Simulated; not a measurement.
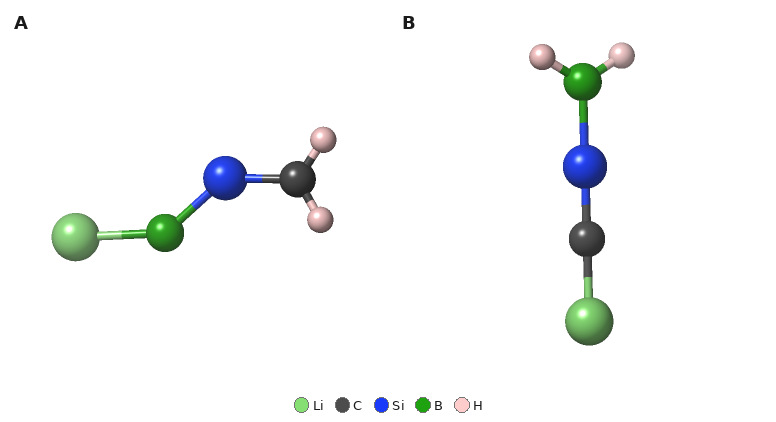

2 stationary structures of one formula. Geometries: PBE0-D4/def2-TZVP. Electronic energies: PBE0-D4/def2-TZVP, without zero-point energy. No frequency run is at hand to confirm each as a minimum.

Which structure is the most stable?

B is lowest; A lies 8.8 kcal/mol above it (Cs).

Give E(B) − E(A) in kcal/mol at these levels too: PBE0-D4/def2-TZVP; r2SCAN-D4/def2-TZVPP; ωB97M-V/def2-TZVPP; B3LYP-D4/def2-TZVPP; PBE-D4/def2-TZVPP; RHF-CCSD(T) (frozen core)/def2-TZVPP; PBE0-D4/def2-TZVPP.

| level | E(B) − E(A) (kcal/mol) |
| --- | --- |
| PBE0-D4/def2-TZVP | −8.8 |
| r2SCAN-D4/def2-TZVPP | −11.7 |
| ωB97M-V/def2-TZVPP | −9.6 |
| B3LYP-D4/def2-TZVPP | −11.1 |
| PBE-D4/def2-TZVPP | −9.8 |
| RHF-CCSD(T) (frozen core)/def2-TZVPP | −10.0 |
| PBE0-D4/def2-TZVPP | −8.7 |

Timing: 14 timed runs behind this (inputs of 6 atoms) took 1.8 to 22 s of wall time each (median 3.1 s), on 2 threads of Arm Neoverse V1. The hosts were shared with other jobs. The program was a development build.
